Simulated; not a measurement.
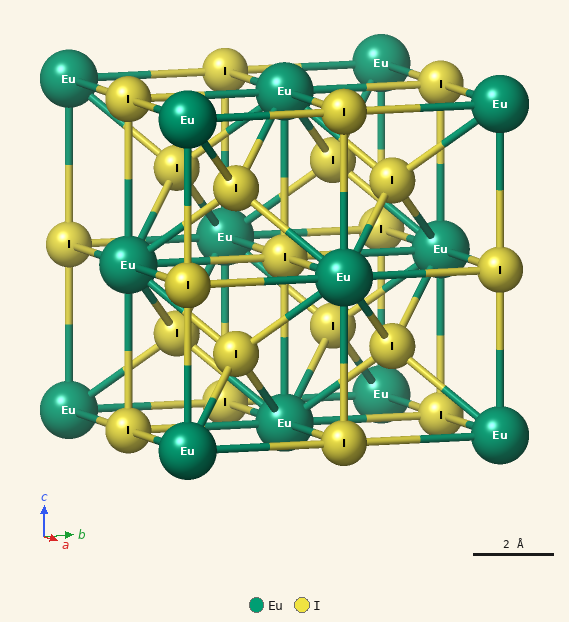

**Figure 1.** The structure (ball-and-stick view of the cell 2 times as large as that of the calculation, set on its symmetry axes, seen slightly off an axis). An atom can appear more than once, as a periodic image.

Single-point calculation, with input and output: EuI₃ (part 1 of 2)

EuI₃ (Fm-3m, 8 atoms in the cell), computed with DFT PBE+U, scalar-relativistic, plane waves, PAW, Ueff = 6 eV on Eu f, spin-polarised.

The structure was built on a prototype by a generator; it need not be a known phase. It belongs to a series of runs on one base structure; here: coarse mesh, to find the state of the open shells. Figures and captions count atoms from 1; the log counts them from 0 in places.

### Input file
```yaml
crystal:
  lattice:
    - [0.0, 4.2174820799, 4.2174820799]
    - [8.4349641598, 4.2174820799, 4.2174820799]
    - [8.4349641598, 8.4349641598, 0.0]
  atoms:
    - { symbol: Eu, position: [0.0, 0.0, 0.0], spin: 6.0 }
    - { symbol: I, position: [0.5, 0.5, 0.0] }
    - { symbol: I, position: [0.25, 0.25, 0.0] }
    - { symbol: I, position: [0.75, 0.75, 0.0] }
    - { symbol: Eu, position: [0.0, 0.0, 0.5], spin: -6.0 }
    - { symbol: I, position: [0.5, 0.5, 0.5] }
    - { symbol: I, position: [0.25, 0.25, 0.5] }
    - { symbol: I, position: [0.75, 0.75, 0.5] }
basis:
  ecutwfc: 420
  ecutrho_ratio: 4
kpoints:
  mp_grid: { grid: [3, 3, 3] }
hamiltonian:
  xc: pbe
  hubbard: { sites: [{ species: Eu, l: f, u_eff: 6.0 }] }
scf:
  occupations: { method: gaussian, width: 0.05 }
output:
  forces: true
  stress: true
  eigenvalues: true
  populations: true
  hubbard: { sites: [{ species: Eu, l: f }] }
magnetization:
  spin_polarized: true
```

Command:
```bash
dft run input.yaml --threads 2 --pin off --max-ram 2662MiB --backend cpu --events-out ev --progress --plain --runs-dir out
```

### Log
```
basis.fft_grid_basis auto: the FFT boxes are laid along the combinations [[1, 0, 0], [0, 1, -1], [-1, 1, 0]] of the cell's own vectors, 5.964, 5.964 and 8.435 Å long. The dense box has 40×40×60 points. Along the cell's own vectors, as sized, it would have 40×72×80, 2.40 times as many. basis.fft_grid_basis: typed keeps the cell's own vectors: state it where this run's energies or levels are differenced outside the engine with another run's, or held beside a run that keeps those vectors.
Eu: projections on atomic orbitals take those of the free atom [Kr 4d10] 4f7 5s2 5p6 5d0 6s2, of charge +0.00 (hamiltonian.pseudopotentials.projection_atoms); the dataset's partial waves leave at most 1.0e-3 of an orbital's norm unspanned inside its sphere
I: projections on atomic orbitals take those of the free atom [Kr] 4d10 5s2 5p5, of charge +0.00 (hamiltonian.pseudopotentials.projection_atoms); the dataset's partial waves leave at most 9.4e-6 of an orbital's norm unspanned inside its sphere
Engine: dft, aarch64-unknown-linux-gnu
Pseudopotentials: kind: paw
Pseudopotential: Eu, paw, valence charge 17, recommended cutoff 420 eV (normal), Eu.paw
Pseudopotential: I, paw, valence charge 17, recommended cutoff 420 eV (normal), I.paw
Functional definition: PBE
  parameter kappa = 0.804
  parameter beta = 0.06672455060314922
  exchange = pbe_x(kappa = kappa, mu = beta*pi^2/3)
  correlation = pbe_c(beta = beta)
Crystal: 8 atoms, lattice volume = 300.068 Å³
Basis set: ecut = 420 eV, 5845 PW (Γ), FFT grids on a1, a2−a3, −a1+a2, exchange–correlation on 80×80×120 points (8 copies of the dense FFT grid, shifted against one another)
Bands: 89, of which v1, the nominal top of the filled ones, is band 68 counted from 1 (67 counted from 0)
Symmetry: 16 space group operations
Space group: P4/mmm (ITA 123), of the structure as read, at distance tolerance 6.7e-5 Å
Magnetic group: BNS 123.350 (UNI 1010), of the structure as read, at distance tolerance 6.7e-5 Å
k-points: 6 of 27
Non-local potential: Eu, projectors of the file, l = 0: 3, l = 1: 2, l = 2: 2, l = 3: 3
Non-local potential: I, projectors of the file, l = 0: 2, l = 1: 2, l = 2: 2, l = 3: 2
PAW form: soft (Blöchl's): semilocal exchange-correlation on the pseudo side does not see the compensation charge
PAW one-centre angular grid: Eu, 590 points (default); XC on 64 Gauss nodes
PAW one-centre angular grid: I, 590 points (default); XC on 64 Gauss nodes
Initial density: superposition of atomic densities (chi_scale 0.1, normalization cell)
Starting magnetic order: antiferromagnet; a translation exchanges its spin sublattices: spin-degenerate at every k-point
Initial wavefunctions: pseudopotential atomic-orbital guess
Functional: x = pbe(κ = 0.804, μ = 0.2195149727645171), c = pbe(β = 0.06672455060314922)
SCF iter   1: F=—  HF=-62613.462998 eV  |F-HF|=—  |Δ(HF+E_count)|=         —  Δρ=1.66e-2 (↑1.66e-2 ↓1.66e-2)  dr2=8.16e0  dr2_m=1.52e-1  M=-0.000 μB ∫|m|=12.241 μB  β_m=0.30  ethr=3.10e-3  ⟨swp⟩=6.2  Hψ=4328  notcnv=0  defer=3
preconditioner: auto → Resta (q_TF=auto, 2.391 Å⁻¹)  ε∞=4.5  [insulator: Δε(μ)=2.366 eV  Ē_g=8.917 eV  σ=0.050 eV  W_gap=0.83  n_scr=66 (ndim 8)  ℏωp=16.6 eV  f_vac=0.000  D(μ)=1.31/eV (n_scr^D=2)  ε∞_Penn≈4.5]
spin=Collinear: Resta preconditioning applied to the charge; magnetization (m = ρ↑ − ρ↓) channel mixes plain (no charge-response kernel on spin).
SCF iter   2: F=—  HF=-62613.025437 eV  |F-HF|=—  |Δ(HF+E_count)|=   4.38e-1  Δρ=1.07e-2 (↑1.07e-2 ↓1.03e-2)  dr2=3.57e0  dr2_m=6.51e-2  M=-0.018 μB ∫|m|=12.369 μB  β_m=0.53  ethr=3.10e-3  ⟨swp⟩=3.2  Hψ=2016  notcnv=0
SCF iter   3: F=—  HF=-62612.444747 eV  |F-HF|=—  |Δ(HF+E_count)|=   5.81e-1  Δρ=3.13e-3 (↑3.13e-3 ↓3.07e-3)  dr2=8.40e-2  dr2_m=3.72e-3  M=-0.033 μB ∫|m|=12.686 μB  β_m=0.55  ethr=2.63e-3  ⟨swp⟩=3.9  Hψ=1756  notcnv=0
SCF iter   4: F=—  HF=-62612.854415 eV  |F-HF|=—  |Δ(HF+E_count)|=   4.10e-1  Δρ=6.05e-3 (↑2.88e-3 ↓6.05e-3)  dr2=1.62e-1  dr2_m=3.05e-2  M=-0.162 μB ∫|m|=12.800 μB  β_m=0.55  ethr=6.18e-5  ⟨swp⟩=2.1  Hψ=1704  notcnv=0
SCF iter   5: F=—  HF=-62612.709320 eV  |F-HF|=—  |Δ(HF+E_count)|=   1.45e-1  Δρ=4.93e-3 (↑2.07e-3 ↓4.93e-3)  dr2=1.75e-1  dr2_m=1.45e-2  M=-0.047 μB ∫|m|=12.638 μB  β_m=0.50  ethr=6.18e-5  ⟨swp⟩=3.1  Hψ=2097  notcnv=0
SCF iter   6: F=—  HF=-62613.023390 eV  |F-HF|=—  |Δ(HF+E_count)|=   3.14e-1  Δρ=6.48e-3 (↑6.48e-3 ↓2.06e-3)  dr2=2.53e-1  dr2_m=2.84e-2  M=-0.017 μB ∫|m|=12.943 μB  β_m=0.38  ethr=6.18e-5  ⟨swp⟩=3.0  Hψ=2160  notcnv=0
SCF iter   7: F=—  HF=-62612.789353 eV  |F-HF|=—  |Δ(HF+E_count)|=   2.34e-1  Δρ=7.95e-4 (↑4.92e-4 ↓7.95e-4)  dr2=8.43e-3  dr2_m=2.88e-4  M=-0.115 μB ∫|m|=12.815 μB  β_m=0.41  ethr=6.18e-5  ⟨swp⟩=1.8  Hψ=1319  notcnv=0
SCF iter   8: F=—  HF=-62613.373160 eV  |F-HF|=—  |Δ(HF+E_count)|=   5.84e-1  Δρ=7.21e-3 (↑7.21e-3 ↓4.21e-3)  dr2=2.70e-1  dr2_m=4.65e-2  M=-0.043 μB ∫|m|=13.009 μB  β_m=0.25  ethr=6.20e-6  ⟨swp⟩=1.4  Hψ=1093  notcnv=0  recentre
SCF iter   9: F=—  HF=-62612.908997 eV  |F-HF|=—  |Δ(HF+E_count)|=   4.64e-1  Δρ=4.24e-3 (↑4.24e-3 ↓3.84e-3)  dr2=1.32e-1  dr2_m=2.25e-2  M=0.016 μB ∫|m|=12.827 μB  β_m=0.19  ethr=6.20e-6  ⟨swp⟩=2.0  Hψ=1538  notcnv=0
SCF iter  10: F=—  HF=-62612.961094 eV  |F-HF|=—  |Δ(HF+E_count)|=   5.21e-2  Δρ=1.72e-3 (↑1.72e-3 ↓5.61e-4)  dr2=1.37e-2  dr2_m=2.08e-3  M=-0.099 μB ∫|m|=12.859 μB  β_m=0.52  ethr=6.20e-6  ⟨swp⟩=1.0  Hψ=1068  notcnv=0
SCF iter  11: F=—  HF=-62612.911682 eV  |F-HF|=—  |Δ(HF+E_count)|=   4.94e-2  Δρ=2.30e-3 (↑2.30e-3 ↓1.42e-3)  dr2=2.95e-2  dr2_m=5.00e-3  M=-0.060 μB ∫|m|=12.837 μB  β_m=0.72  ethr=6.20e-6  ⟨swp⟩=1.0  Hψ=1068  notcnv=0
SCF iter  12: F=—  HF=-62612.915087 eV  |F-HF|=—  |Δ(HF+E_count)|=   3.40e-3  Δρ=2.22e-3 (↑2.01e-3 ↓2.22e-3)  dr2=3.61e-2  dr2_m=6.16e-3  M=-0.053 μB ∫|m|=12.821 μB  β_m=0.61  ethr=6.20e-6  ⟨swp⟩=1.0  Hψ=1082  notcnv=0
SCF iter  13: F=—  HF=-62612.910024 eV  |F-HF|=—  |Δ(HF+E_count)|=   5.06e-3  Δρ=2.35e-3 (↑1.46e-3 ↓2.35e-3)  dr2=3.03e-2  dr2_m=5.23e-3  M=-0.060 μB ∫|m|=12.810 μB  β_m=0.35  ethr=6.20e-6  ⟨swp⟩=1.0  Hψ=1068  notcnv=0
SCF iter  14: F=—  HF=-62612.922287 eV  |F-HF|=—  |Δ(HF+E_count)|=   1.23e-2  Δρ=1.06e-3 (↑1.06e-3 ↓6.34e-4)  dr2=5.92e-3  dr2_m=1.04e-3  M=-0.093 μB ∫|m|=12.832 μB  β_m=0.68  ethr=6.20e-6  ⟨swp⟩=1.0  Hψ=1068  notcnv=0
SCF iter  15: F=—  HF=-62613.037620 eV  |F-HF|=—  |Δ(HF+E_count)|=   1.15e-1  Δρ=8.06e-3 (↑8.06e-3 ↓6.06e-3)  dr2=4.00e-1  dr2_m=6.99e-2  M=0.110 μB ∫|m|=12.872 μB  β_m=0.37  ethr=4.35e-6  ⟨swp⟩=1.1  Hψ=1069  notcnv=0  recentre
SCF iter  16: F=—  HF=-62613.256151 eV  |F-HF|=—  |Δ(HF+E_count)|=   2.19e-1  Δρ=1.59e-2 (↑1.59e-2 ↓3.38e-3)  dr2=1.01e0  dr2_m=1.81e-1  M=0.205 μB ∫|m|=13.070 μB  β_m=0.08  ethr=4.35e-6  ⟨swp⟩=1.6  Hψ=1092  notcnv=0
SCF iter  17: F=—  HF=-62613.456150 eV  |F-HF|=—  |Δ(HF+E_count)|=   2.00e-1  Δρ=1.27e-2 (↑7.78e-3 ↓1.27e-2)  dr2=8.31e-1  dr2_m=1.51e-1  M=-0.215 μB ∫|m|=13.207 μB  β_m=0.01  ethr=4.35e-6  ⟨swp⟩=1.0  Hψ=1068  notcnv=0
SCF iter  18: F=—  HF=-62613.489184 eV  |F-HF|=—  |Δ(HF+E_count)|=   3.30e-2  Δρ=1.29e-2 (↑8.86e-3 ↓1.29e-2)  dr2=9.24e-1  dr2_m=1.68e-1  M=-0.202 μB ∫|m|=13.231 μB  β_m=0.05  ethr=4.35e-6  ⟨swp⟩=1.1  Hψ=1069  notcnv=0
SCF iter  19: F=—  HF=-62613.502338 eV  |F-HF|=—  |Δ(HF+E_count)|=   1.32e-2  Δρ=1.32e-2 (↑9.45e-3 ↓1.32e-2)  dr2=9.83e-1  dr2_m=1.79e-1  M=-0.192 μB ∫|m|=13.243 μB  β_m=0.03  ethr=4.35e-6  ⟨swp⟩=1.1  Hψ=1069  notcnv=0
SCF iter  20: F=—  HF=-62613.405086 eV  |F-HF|=—  |Δ(HF+E_count)|=   9.73e-2  Δρ=1.15e-2 (↑7.94e-3 ↓1.15e-2)  dr2=7.28e-1  dr2_m=1.33e-1  M=-0.190 μB ∫|m|=13.186 μB  β_m=0.01  ethr=4.35e-6  ⟨swp⟩=1.0  Hψ=1068  notcnv=0
SCF iter  21: F=—  HF=-62613.501745 eV  |F-HF|=—  |Δ(HF+E_count)|=   9.67e-2  Δρ=1.18e-2 (↑1.18e-2 ↓1.17e-2)  dr2=1.03e0  dr2_m=1.89e-1  M=-0.129 μB ∫|m|=13.263 μB  β_m=0.00  ethr=4.35e-6  ⟨swp⟩=1.0  Hψ=1068  notcnv=0
SCF iter  22: F=—  HF=-62613.565564 eV  |F-HF|=—  |Δ(HF+E_count)|=   6.38e-2  Δρ=1.40e-2 (↑1.04e-2 ↓1.40e-2)  dr2=1.15e0  dr2_m=2.08e-1  M=-0.192 μB ∫|m|=13.278 μB  β_m=0.01  ethr=4.35e-6  ⟨swp⟩=1.0  Hψ=1068  notcnv=0
SCF iter  23: F=—  HF=-62613.508437 eV  |F-HF|=—  |Δ(HF+E_count)|=   5.71e-2  Δρ=1.47e-2 (↑1.47e-2 ↓6.76e-3)  dr2=9.86e-1  dr2_m=1.79e-1  M=-0.005 μB ∫|m|=13.232 μB  β_m=0.00  ethr=4.35e-6  ⟨swp⟩=1.0  Hψ=1068  notcnv=0
SCF iter  24: F=—  HF=-62613.318654 eV  |F-HF|=—  |Δ(HF+E_count)|=   1.90e-1  Δρ=1.02e-2 (↑1.02e-2 ↓5.18e-3)  dr2=4.87e-1  dr2_m=8.88e-2  M=-0.047 μB ∫|m|=13.121 μB  β_m=0.00  ethr=4.35e-6  ⟨swp⟩=1.0  Hψ=1068  notcnv=0
SCF iter  25: F=—  HF=-62617.436981 eV  |F-HF|=—  |Δ(HF+E_count)|=    4.12e0  Δρ=4.67e-2 (↑4.67e-2 ↓2.50e-2)  dr2=1.05e1  dr2_m=1.92e0  M=0.260 μB ∫|m|=14.163 μB  β_m=0.00  ethr=4.35e-6  ⟨swp⟩=1.2  Hψ=1079  notcnv=0  recentre
SCF iter  26: F=—  HF=-62612.651817 eV  |F-HF|=—  |Δ(HF+E_count)|=         —  Δρ=4.71e-2 (↑4.71e-2 ↓4.11e-2)  dr2=1.49e1  dr2_m=2.66e0  M=-0.016 μB ∫|m|=14.598 μB  β_m=0.00  ethr=4.35e-6  ⟨swp⟩=1.2  Hψ=1087  notcnv=0
Mixer restart at iter 26: flushing history
SCF iter  27: F=—  HF=-62612.952870 eV  |F-HF|=—  |Δ(HF+E_count)|=   3.01e-1  Δρ=4.20e-2 (↑4.20e-2 ↓3.77e-2)  dr2=1.22e1  dr2_m=2.17e0  M=-0.040 μB ∫|m|=14.485 μB  β_m=0.01  ethr=4.35e-6  ⟨swp⟩=1.0  Hψ=1068  notcnv=0
SCF iter  28: F=—  HF=-62612.967782 eV  |F-HF|=—  |Δ(HF+E_count)|=   1.49e-2  Δρ=4.11e-2 (↑4.11e-2 ↓3.68e-2)  dr2=1.16e1  dr2_m=2.08e0  M=-0.040 μB ∫|m|=14.474 μB  β_m=0.00  ethr=4.35e-6  ⟨swp⟩=2.1  Hψ=2096  notcnv=0
SCF iter  29: F=—  HF=-62612.982331 eV  |F-HF|=—  |Δ(HF+E_count)|=   1.45e-2  Δρ=4.02e-2 (↑4.02e-2 ↓3.61e-2)  dr2=1.10e1  dr2_m=1.99e0  M=-0.042 μB ∫|m|=14.463 μB  β_m=0.00  ethr=4.35e-6  ⟨swp⟩=2.0  Hψ=2095  notcnv=0
SCF iter  30: F=—  HF=-62612.992010 eV  |F-HF|=—  |Δ(HF+E_count)|=   9.68e-3  Δρ=4.06e-2 (↑4.06e-2 ↓3.55e-2)  dr2=1.10e1  dr2_m=1.99e0  M=-0.034 μB ∫|m|=14.475 μB  β_m=0.01  ethr=4.35e-6  ⟨swp⟩=2.2  Hψ=1818  notcnv=0
SCF iter  31: F=—  HF=-62613.105314 eV  |F-HF|=—  |Δ(HF+E_count)|=   1.13e-1  Δρ=4.27e-2 (↑4.27e-2 ↓3.24e-2)  dr2=1.08e1  dr2_m=1.96e0  M=0.015 μB ∫|m|=14.511 μB  β_m=0.02  ethr=4.35e-6  ⟨swp⟩=3.1  Hψ=2239  notcnv=0
SCF iter  32: F=—  HF=-62613.170972 eV  |F-HF|=—  |Δ(HF+E_count)|=   6.57e-2  Δρ=4.39e-2 (↑4.39e-2 ↓3.04e-2)  dr2=1.06e1  dr2_m=1.95e0  M=0.046 μB ∫|m|=14.560 μB  β_m=0.01  ethr=4.35e-6  ⟨swp⟩=3.2  Hψ=2368  notcnv=0
SCF iter  33: F=—  HF=-62613.129849 eV  |F-HF|=—  |Δ(HF+E_count)|=   4.11e-2  Δρ=4.18e-2 (↑4.18e-2 ↓2.84e-2)  dr2=9.37e0  dr2_m=1.75e0  M=0.038 μB ∫|m|=14.540 μB  β_m=0.03  ethr=4.35e-6  ⟨swp⟩=3.0  Hψ=2276  notcnv=0
SCF iter  34: F=—  HF=-62613.719981 eV  |F-HF|=—  |Δ(HF+E_count)|=   5.90e-1  Δρ=4.10e-2 (↑4.10e-2 ↓3.06e-2)  dr2=9.65e0  dr2_m=1.79e0  M=0.013 μB ∫|m|=14.589 μB  β_m=0.01  ethr=4.35e-6  ⟨swp⟩=2.8  Hψ=2141  notcnv=0  defer=1
SCF iter  35: F=—  HF=-62614.059786 eV  |F-HF|=—  |Δ(HF+E_count)|=   3.40e-1  Δρ=4.11e-2 (↑4.11e-2 ↓2.96e-2)  dr2=9.64e0  dr2_m=1.74e0  M=0.025 μB ∫|m|=14.562 μB  β_m=0.00  ethr=4.35e-6  ⟨swp⟩=2.2  Hψ=2022  notcnv=0
SCF iter  36: F=—  HF=-62614.181743 eV  |F-HF|=—  |Δ(HF+E_count)|=   1.22e-1  Δρ=4.17e-2 (↑4.17e-2 ↓2.98e-2)  dr2=9.45e0  dr2_m=1.79e0  M=0.072 μB ∫|m|=14.707 μB  β_m=0.00  ethr=4.35e-6  ⟨swp⟩=3.3  Hψ=2474  notcnv=0  defer=1
SCF iter  37: F=—  HF=-62615.292246 eV  |F-HF|=—  |Δ(HF+E_count)|=    1.11e0  Δρ=3.17e-2 (↑3.17e-2 ↓2.32e-2)  dr2=5.86e0  dr2_m=1.04e0  M=0.010 μB ∫|m|=14.610 μB  β_m=0.01  ethr=4.35e-6  ⟨swp⟩=5.1  Hψ=3149  notcnv=0
SCF iter  38: F=—  HF=-62616.982600 eV  |F-HF|=—  |Δ(HF+E_count)|=    1.69e0  Δρ=4.63e-3 (↑3.53e-3 ↓4.63e-3)  dr2=2.58e-1  dr2_m=1.57e-2  M=0.020 μB ∫|m|=14.509 μB  β_m=0.02  ethr=4.35e-6  ⟨swp⟩=7.4  Hψ=5130  notcnv=0
SCF iter  39: F=—  HF=-62616.947733 eV  |F-HF|=—  |Δ(HF+E_count)|=   3.49e-2  Δρ=4.83e-3 (↑4.19e-3 ↓4.83e-3)  dr2=2.12e-1  dr2_m=2.30e-2  M=0.008 μB ∫|m|=14.517 μB  β_m=0.16  ethr=4.35e-6  ⟨swp⟩=2.8  Hψ=2045  notcnv=0
SCF iter  40: F=—  HF=-62616.954685 eV  |F-HF|=—  |Δ(HF+E_count)|=   6.95e-3  Δρ=4.10e-3 (↑4.10e-3 ↓2.50e-3)  dr2=2.83e-1  dr2_m=7.44e-3  M=0.002 μB ∫|m|=14.526 μB  β_m=0.30  ethr=4.35e-6  ⟨swp⟩=4.3  Hψ=3006  notcnv=0
SCF iter  41: F=—  HF=-62616.904874 eV  |F-HF|=—  |Δ(HF+E_count)|=   4.98e-2  Δρ=1.88e-3 (↑1.88e-3 ↓1.40e-3)  dr2=7.73e-2  dr2_m=1.06e-3  M=-0.004 μB ∫|m|=14.498 μB  β_m=0.48  ethr=4.35e-6  ⟨swp⟩=5.4  Hψ=2946  notcnv=0
SCF iter  42: F=—  HF=-62616.888540 eV  |F-HF|=—  |Δ(HF+E_count)|=   1.63e-2  Δρ=7.38e-4 (↑7.38e-4 ↓4.53e-4)  dr2=5.45e-3  dr2_m=3.77e-4  M=-0.014 μB ∫|m|=14.469 μB  β_m=0.63  ethr=4.35e-6  ⟨swp⟩=3.8  Hψ=2355  notcnv=0
SCF iter  43: F=—  HF=-62616.891017 eV  |F-HF|=—  |Δ(HF+E_count)|=   2.48e-3  Δρ=1.76e-4 (↑1.76e-4 ↓1.51e-4)  dr2=9.32e-4  dr2_m=1.02e-5  M=-0.007 μB ∫|m|=14.456 μB  β_m=0.57  ethr=4.01e-6  ⟨swp⟩=3.2  Hψ=2071  notcnv=0
SCF iter  44: F=—  HF=-62616.891017 eV  |F-HF|=—  |Δ(HF+E_count)|=   4.35e-7  Δρ=5.64e-5 (↑5.64e-5 ↓5.08e-5)  dr2=4.52e-5  dr2_m=1.79e-6  M=-0.012 μB ∫|m|=14.455 μB  β_m=0.75  ethr=6.85e-7  ⟨swp⟩=2.5  Hψ=1337  notcnv=0
Initial density: handed on by an earlier stage of this run
iter 1 solved again at ethr=3.14e-8 eV; its pass at ethr=7.35e-7 eV (dr2=4.28e-5 eV) is discarded
```

The PBE+U single point behind this (8 atoms in its input) took 3.1 min of wall time on 2 threads of Arm Neoverse V1, with a peak memory of 0.78 GiB. The host was shared, so the time is rough. The program was a development build.
